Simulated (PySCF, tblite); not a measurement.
# C₅H₉BrF₂Si: geometry, infrared bands and NMR shifts

Wanted: the infrared bands and NMR shifts of C₅H₉BrF₂Si (`C=C(C)[SiH2]CC(F)(F)Br`), by calculation.

Computed with tblite 0.8.0 and PySCF 2.14.0, with density-fitted response routines of our own, on a single molecule in the gas phase. Atoms are numbered from 0 throughout.

## 1. The starting structure

18 atoms, charge 0, multiplicity 1; geometry from: force field or distance geometry start.

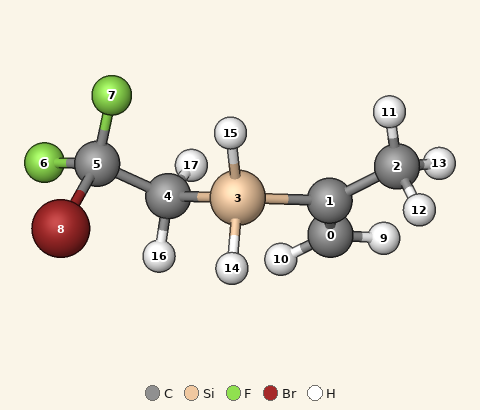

The starting geometry (carbon grey, silicon light orange, fluorine green, bromine red, hydrogen white), atoms numbered.

## 2. Relaxing the molecule with GFN2-xTB

The job: settings as JSON, then the geometry in Å.

```
{"job": {"kind": "relax", "xc": "GFN2-xTB", "basis": "xTB"}, "charge": 0, "multiplicity": 1}
C     -1.551500     0.149100    -1.312900
C     -1.437600    -0.059300     0.001900
C     -2.541300    -0.624800     0.830500
Si     0.207400     0.382800     0.728700
C      1.442600     0.106400    -0.650400
C      2.796500    -0.098200    -0.040900
F      3.733000    -0.293500    -1.041200
F      2.726000    -1.128500     0.854600
Br     3.272400     1.522800     0.904900
H     -2.510100    -0.090100    -1.787400
H     -0.736600     0.559400    -1.902100
H     -2.256400    -1.391600     1.545800
H     -3.055000     0.269100     1.278400
H     -3.287900    -1.037500     0.102500
H      0.122000     1.834400     1.076400
H      0.515900    -0.412500     1.939400
H      1.440800     1.062400    -1.245600
H      1.111100    -0.744000    -1.294300
```

The run is started by

```
OMP_NUM_THREADS=1 python probes_run.py task.json out
```

This one command runs all jobs of the session in turn.

Output:

```text
step      E/eV     max force
  0    -830.54161    2.016
  1    -830.76351    1.107
  2    -830.89739    0.801
  3    -830.94591    0.512
  4    -830.97361    0.452
  5    -830.98587    0.277
  6    -831.00044    0.325
  7    -831.01141    0.255
  8    -831.02115    0.234
  9    -831.03087    0.234
 10    -831.04085    0.257
 11    -831.04973    0.278
 12    -831.05601    0.247
 13    -831.05997    0.122
 14    -831.06280    0.126
 15    -831.06518    0.144
 16    -831.06754    0.171
 17    -831.07015    0.128
 18    -831.07304    0.146
 19    -831.07592    0.120
 20    -831.07840    0.168
 21    -831.08032    0.137
 22    -831.08171    0.097
 23    -831.08265    0.069
 24    -831.08337    0.082
 25    -831.08406    0.082
 26    -831.08473    0.063
 27    -831.08532    0.060
 28    -831.08587    0.065
 29    -831.08653    0.078
 30    -831.08748    0.089
 31    -831.08880    0.117
 32    -831.09032    0.106
 33    -831.09168    0.089
 34    -831.09273    0.086
 35    -831.09370    0.081
 36    -831.09472    0.072
 37    -831.09565    0.057
 38    -831.09642    0.065
 39    -831.09711    0.069
 40    -831.09788    0.068
 41    -831.09880    0.087
 42    -831.09973    0.068
 43    -831.10044    0.058
 44    -831.10093    0.056
 45    -831.10140    0.063
 46    -831.10186    0.064
 47    -831.10225    0.043
 48    -831.10257    0.039
 49    -831.10284    0.040
 50    -831.10308    0.045
 51    -831.10326    0.029
 52    -831.10339    0.029
 53    -831.10353    0.030
 54    -831.10375    0.063
 55    -831.10408    0.085
 56    -831.10453    0.081
 57    -831.10504    0.064
 58    -831.10557    0.055
 59    -831.10607    0.068
 60    -831.10658    0.076
 61    -831.10705    0.057
 62    -831.10749    0.061
 63    -831.10785    0.053
 64    -831.10830    0.078
 65    -831.10869    0.061
 66    -831.10919    0.048
 67    -831.10946    0.042
 68    -831.10990    0.037
 69    -831.11012    0.031
 70    -831.11026    0.028
 71    -831.11036    0.027
 72    -831.11051    0.028
 73    -831.11070    0.032
 74    -831.11095    0.046
 75    -831.11121    0.035
 76    -831.11142    0.034
 77    -831.11155    0.023
 78    -831.11163    0.021
 79    -831.11173    0.021
 80    -831.11184    0.023
 81    -831.11195    0.023
 82    -831.11205    0.021
 83    -831.11212    0.019
 84    -831.11220    0.023
 85    -831.11228    0.023
 86    -831.11236    0.024
 87    -831.11245    0.026
 88    -831.11256    0.029
 89    -831.11269    0.035
 90    -831.11282    0.028
 91    -831.11291    0.023
 92    -831.11297    0.020
 93    -831.11304    0.028
 94    -831.11316    0.039
 95    -831.11331    0.039
 96    -831.11346    0.036
 97    -831.11361    0.040
 98    -831.11382    0.038
 99    -831.11416    0.057
100    -831.11462    0.064
101    -831.11507    0.046
102    -831.11541    0.050
103    -831.11567    0.046
104    -831.11590    0.048
105    -831.11611    0.037
106    -831.11622    0.017
107    -831.11626    0.018
108    -831.11629    0.014
109    -831.11632    0.015
110    -831.11642    0.016
111    -831.11648    0.018
112    -831.11656    0.020
113    -831.11664    0.021
114    -831.11675    0.021
115    -831.11689    0.029
116    -831.11706    0.036
117    -831.11725    0.037
118    -831.11750    0.034
119    -831.11773    0.034
120    -831.11791    0.030
121    -831.11806    0.034
122    -831.11818    0.020
123    -831.11828    0.022
124    -831.11836    0.014
125    -831.11840    0.014
126    -831.11844    0.014
127    -831.11848    0.013
128    -831.11851    0.012
129    -831.11854    0.012
130    -831.11857    0.012
131    -831.11859    0.008
```

Step by step: (not every step is listed)

```
step  energy from step 0 (eV)  largest force (eV/Å)
   0                   0.0000                2.0158
   1                  -0.2219                1.1073
   2                  -0.3558                0.8013
   3                  -0.4043                0.5119
   4                  -0.4320                0.4524
   5                  -0.4443                0.2775
   6                  -0.4588                0.3246
   7                  -0.4698                0.2551
   8                  -0.4795                0.2339
  19                  -0.5343                0.1196
  30                  -0.5459                0.0895
  41                  -0.5572                0.0865
  52                  -0.5618                0.0289
  63                  -0.5662                0.0530
  74                  -0.5693                0.0458
  85                  -0.5707                0.0234
  96                  -0.5719                0.0362
 107                  -0.5747                0.0181
 118                  -0.5759                0.0344
 126                  -0.5768                0.0136
 127                  -0.5769                0.0127
 128                  -0.5769                0.0122
 129                  -0.5769                0.0117
 130                  -0.5770                0.0117
 131                  -0.5770                0.0085
```

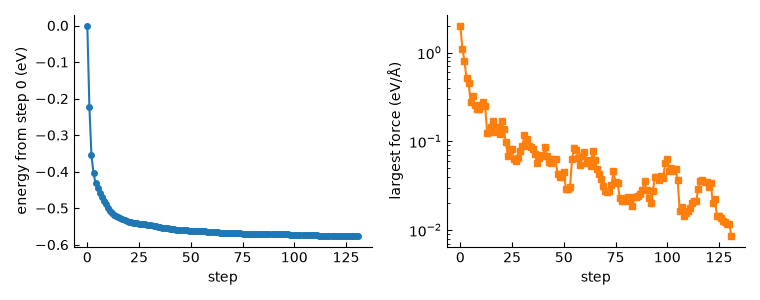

Energy and largest force along the relaxation.

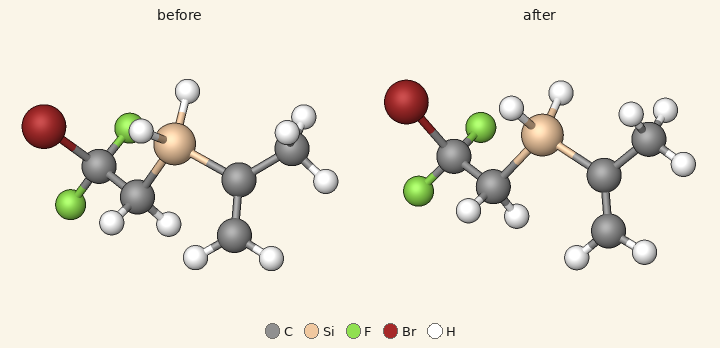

Before and after, at one scale.

Distances of close pairs at the start and the end, largest changes first:

```
   bond  before (Å)  after (Å)  change (Å)
 Si3–C4       1.872      1.913      +0.041
 C4–H16       1.126      1.089      -0.037
 C2–H12       1.124      1.088      -0.036
  C5–F6       1.384      1.349      -0.036
 C2–H13       1.121      1.088      -0.034
 C1–Si3       1.852      1.884      +0.032
 C5–Br8       1.936      1.966      +0.030
Si3–H14       1.495      1.467      -0.028
```

The end geometry stands in the next job.

## 3. Infrared spectrum with GFN2-xTB

The job: settings as JSON, then the geometry in Å.

```
{"job": {"kind": "ir", "xc": "GFN2-xTB", "basis": "xTB"}, "charge": 0, "multiplicity": 1}
C     -1.694350    -0.180215    -1.432891
C     -1.505412    -0.135184    -0.119757
C     -2.643038    -0.320872     0.835821
Si     0.155358     0.192038     0.707875
C      1.511362     0.228741    -0.641290
C      2.864594     0.063152    -0.037063
F      3.852849     0.077920    -0.954452
F      2.996901    -1.105468     0.615371
Br     3.291125     1.481368     1.256446
H     -2.668975    -0.356693    -1.863160
H     -0.891857    -0.043240    -2.138004
H     -2.445327    -1.165703     1.492645
H     -2.746625     0.562061     1.463646
H     -3.580854    -0.493854     0.313087
H      0.130405     1.495723     1.380095
H      0.481905    -0.873813     1.660606
H      1.498254     1.166631    -1.194422
H      1.384925    -0.586275    -1.356208
```

Output:

```text
mode    cm-1     km/mol
  1      23.7      0.49
  2      36.7      0.05
  3      69.3      0.88
  4      99.8      1.70
  5     130.7      1.71
  6     137.7      0.86
  7     245.0      1.75
  8     268.1      2.11
  9     281.2      2.51
 10     285.6     17.64
 11     320.4      0.76
 12     373.5      3.10
 13     403.3     12.42
 14     484.7     64.48
 15     509.2     19.56
 16     567.2      6.37
 17     620.0      3.63
 18     659.5      9.15
 19     685.8      7.68
 20     755.2    138.95
 21     759.7    208.85
 22     766.0    140.91
 23     792.2    147.84
 24     906.3    130.37
 25     914.3     71.28
 26     964.4      6.51
 27    1005.1    204.93
 28    1013.9     21.59
 29    1040.9      0.34
 30    1142.0     85.45
 31    1175.5    104.74
 32    1220.5     10.09
 33    1237.6    130.36
 34    1401.1      5.15
 35    1422.9      1.93
 36    1448.2      8.33
 37    1479.6      9.27
 38    1488.6      3.03
 39    1681.1      8.25
 40    2251.5    304.86
 41    2263.2    127.74
 42    2981.3     10.52
 43    3010.8      8.00
 44    3013.4     28.21
 45    3027.3     24.73
 46    3032.9     25.07
 47    3074.3     40.68
 48    3111.9     36.85
```

The strongest bands and the atoms that carry them (share of the mass-weighted mode):

```
cm⁻¹  km/mol                                  atoms
 755   138.9            H15 38 %, H14 32 %, C4 19 %
 760   208.8           H14 38 %, H15 28 %, Si3 15 %
 766   140.9  C4 25 %, Si3 20 %, H14 20 %, H16 16 %
 792   147.8  H17 29 %, C4 26 %, H16 14 %, H15 11 %
 906   130.4    C5 27 %, F7 22 %, C4 17 %, H16 15 %
1005   204.9                       C5 60 %, F6 22 %
1238   130.4            C4 35 %, H17 29 %, H16 22 %
2252   304.9                     H14 70 %, H15 26 %
```

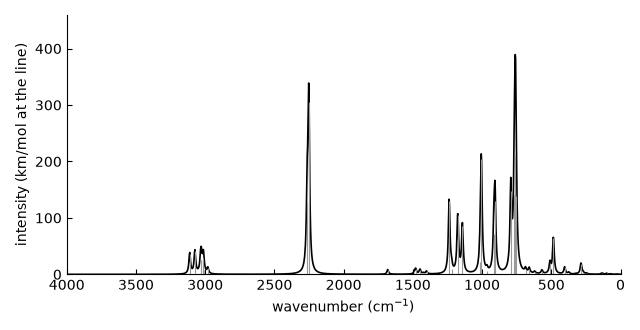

The infrared spectrum from these modes, unscaled. Lines are broadened to a width of 14 cm⁻¹ (Lorentzian).

## 4. Shielding tensors: PBE0/pcSseg-1

Settings changed since step 3:

```diff
@@ -1,2 +1,2 @@
-{"job": {"kind": "ir", "xc": "GFN2-xTB", "basis": "xTB"}, "charge": 0, "multiplicity": 1}
+{"job": {"kind": "nmr", "xc": "PBE0", "basis": "pcSseg-1"}, "charge": 0, "multiplicity": 1}
 C     -1.694350    -0.180215    -1.432891
```

With the program's defaults for keys left out, this is: GIAO PBE0/pcSseg-1 NMR shielding, non-relativistic, gas phase.

Output:

```text
coarse grid: 72496 points
cycle   1  E = -3257.9527505308  dE = -1.667e-01  |g| = 1.061e+00  |ddm| = 3.827e+00
cycle   2  E = -3257.8106585591  dE =  1.421e-01  |g| = 1.299e+00  |ddm| = 1.236e+00
cycle   3  E = -3258.0887399553  dE = -2.781e-01  |g| = 2.296e-01  |ddm| = 8.548e-01
cycle   4  E = -3258.0965670039  dE = -7.827e-03  |g| = 6.861e-02  |ddm| = 1.798e-01
cycle   5  E = -3258.0974450674  dE = -8.781e-04  |g| = 1.375e-02  |ddm| = 6.959e-02
cycle   6  E = -3258.0974920138  dE = -4.695e-05  |g| = 4.435e-03  |ddm| = 1.826e-02
cycle   7  E = -3258.0974963651  dE = -4.351e-06  |g| = 1.606e-03  |ddm| = 4.797e-03
final grid: 152600 points
cycle   8  E = -3258.0974329139  dE =  1.120e-06  |g| = 2.674e-03  |ddm| = 3.662e-03
cycle   9  E = -3258.0974290589  dE =  3.855e-06  |g| = 4.704e-03  |ddm| = 5.812e-03
cycle  10  E = -3258.0974347298  dE = -5.671e-06  |g| = 2.250e-04  |ddm| = 3.722e-03
cycle  11  E = -3258.0974347425  dE = -1.266e-08  |g| = 3.231e-05  |ddm| = 2.259e-04
cycle  12  E = -3258.0974347426  dE = -1.601e-10  |g| = 8.043e-06  |ddm| = 2.408e-05
converged SCF energy = -3258.0974347426

GIAO shielding tensors (ppm)
atom      isotropic    diamagn.    paramagn.     s11        s22        s33       span
  0 C       52.713     254.398    -201.685    -60.418     71.175    147.383    207.801
  1 C       37.010     264.039    -227.029    -74.783      8.839    176.972    251.755
  2 C      159.208     245.509     -86.301    144.486    146.010    187.129     42.643
  3 Si     394.921     882.453    -487.532    357.727    386.414    440.622     82.895
  4 C      155.726     256.735    -101.008    134.278    141.573    191.328     57.050
  5 C       39.453     242.252    -202.799     29.802     36.964     51.593     21.791
  6 F      200.588     467.660    -267.072    122.351    201.077    278.337    155.986
  7 F      219.450     473.665    -254.214    137.773    232.266    288.312    150.539
  8 Br    1723.256    3122.598   -1399.342   1024.347   1245.081   2900.339   1875.992
  9 H       25.618      30.817      -5.199     22.880     24.820     29.153      6.273
 10 H       26.234      33.894      -7.660     23.649     24.139     30.916      7.267
 11 H       29.633      28.649       0.984     25.459     28.771     34.669      9.210
 12 H       29.649      28.323       1.326     25.501     28.750     34.695      9.194
 13 H       29.663      28.435       1.228     25.909     27.984     35.097      9.188
 14 H       26.899      29.881      -2.982     22.231     28.536     29.931      7.700
 15 H       27.152      30.359      -3.206     22.796     28.115     30.546      7.750
 16 H       29.385      31.737      -2.352     25.444     29.368     33.344      7.900
 17 H       29.685      33.120      -3.435     24.422     28.873     35.760     11.338
```

It took 97 s on 1 thread of Arm Neoverse N1, shared host; peak memory 1.1 GiB.

The references, computed at this level on geometries of the same kind, shield at (ppm): 1H TMS 31.72, 13C TMS 186.9, 29Si TMS 349.2, 19F CFCl3 170.9, 79Br HBr 2622. Their shielding less the atom's gives the shift. The references are single molecules in the gas phase, so shifts against H2O, NH3, PH3, H3PO4 or CFCl3 are not on the usual liquid scales and can be off by tens of ppm. Atoms listed in one row are averaged.

```
        atoms                                        environment  σ (ppm)  δ (ppm)  δ scaled to CDCl3
           C1                    fully substituted alkene carbon     37.0    149.9              144.4
           C5  fully substituted sp3 carbon bonded to Br and 2 F     39.5    147.5              127.2
           C0                               terminal =CH2 carbon     52.7    134.2              129.1
           C4                               sp3 CH2 bonded to Si    155.7     31.2               28.5
           C2                              allylic methyl carbon    159.2     27.7               25.1
           H9                 hydrogen on a terminal =CH2 carbon    25.62     6.10               5.86
          H10                 hydrogen on a terminal =CH2 carbon    26.23     5.48               5.27
     H14, H15                hydrogen on a silicon bonded to 2 C    27.03     4.69                  –
     H16, H17                hydrogen on an sp3 CH2 bonded to Si    29.54     2.18               2.16
H11, H12, H13               hydrogen on an allylic methyl carbon    29.65     2.07               2.06
          Si3                         silicon bonded to 2 C, 2 H    394.9    -45.8                  –
       F6, F7                            fluorine of a CF2 group    210.0    -39.1                  –
          Br8                                bromine bonded to C     1723      899                  –
```

The scaled column applies a straight-line fit of computed shieldings to shifts measured in CDCl3, with any fitted terms for Cl, Br or S neighbours, and one for carbons that bear F (root-mean-square error 0.16 ppm for H, 1.9 ppm for C).

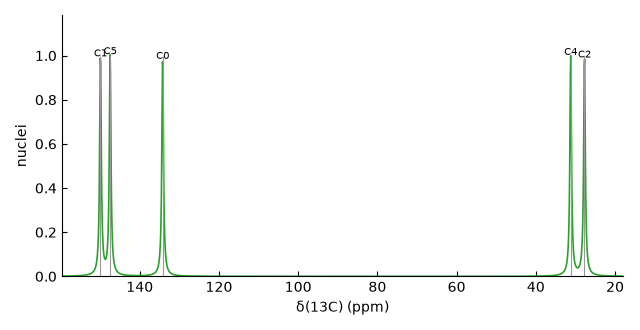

13C lines at the computed shifts, without couplings. Lines are broadened to a width of 0.49 ppm (Lorentzian).

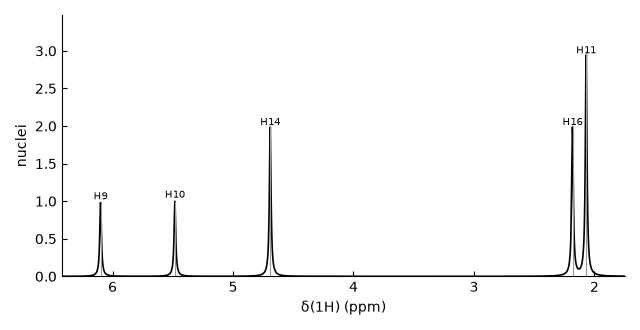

1H lines at the computed shifts, without couplings. Lines are broadened to a width of 0.02 ppm (Lorentzian).

The run also stored atomic charges by several schemes (e):

```
 atoms  Mulliken    IAO  Hirshfeld  ESP fit
    C0     -0.10  -0.31      -0.10    -0.51
    C1     -0.60  -0.24      -0.08     0.18
    C2     -0.18  -0.42      -0.12    -0.54
   Si3      0.72   0.75       0.32     0.27
    C4     -0.52  -0.57      -0.18    -0.42
    C5      0.48   0.54       0.20    -0.03
F6, F7     -0.25  -0.27      -0.09    -0.05
   Br8     -0.13  -0.06      -0.04    -0.01
```

IAO charges:

C0 -0.31; C1 -0.24; C2 -0.42; Si3 0.75; C4 -0.57; C5 0.54; F6 -0.27; F7 -0.27; Br8 -0.06; H9 0.14; H10 0.14; H11 0.15; H12 0.15; H13 0.15; H14 -0.11; H15 -0.11; H16 0.18; H17 0.17

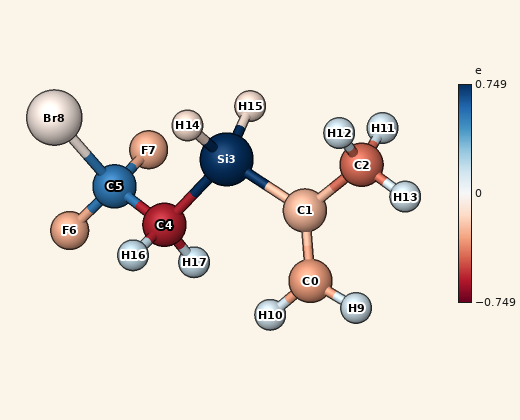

IAO charges, as colours on the atoms.

Mayer bond orders: C0–C1 1.97, C1–C2 1.05, C1–Si3 0.86, Si3–C4 0.85, C4–C5 1.01, C5–F6 0.98, C5–F7 0.98, C5–Br8 1.00.

## 5. Summary of results

```
                                                                 quantity                                value
                                strongest single infrared mode (GFN2-xTB)                2252 cm⁻¹, 305 km/mol
                                             zero-point energy (GFN2-xTB)                        78.0 kcal/mol
                                   13C shifts against TMS (PBE0/pcSseg-1)  149.9, 147.5, 134.2, 31.2, 27.7 ppm
   1H shifts against TMS (PBE0/pcSseg-1, means over atoms taken as alike)     6.10, 5.48, 4.69, 2.18, 2.07 ppm
                                  29Si shifts against TMS (PBE0/pcSseg-1)                            -45.8 ppm
19F shifts against CFCl3 (PBE0/pcSseg-1, means over atoms taken as alike)                            -39.1 ppm
                                  79Br shifts against HBr (PBE0/pcSseg-1)                              899 ppm
```

What this shows: Over 131 steps the energy fell by 0.577 eV; of the close pairs, Si3–C4 changed most, 1.872 to 1.913 Å. All 48 modes are real, so the xTB geometry is a minimum. The strongest single mode, at 2252 cm⁻¹, moves mainly H14. GFN2-xTB is a fitted tight-binding method: band positions and strengths are rough. Its intensities can rank the bands wrongly. C5 stands next to heavy halogen, whose spin-orbit shielding this run leaves out, so the computed shift lies too far downfield, most of all for carbon beside Br or I. C1 (fully substituted alkene carbon) lies farthest downfield among carbon, at 149.9 ppm; as expected for a trigonal carbon in a double bond. At PBE0/pcSseg-1: The widest tensor belongs to Br8: span 1876 ppm, with a paramagnetic part of -1399 ppm. Spin-orbit coupling is left out, which matters for shieldings and couplings at and beside the heavy atoms.
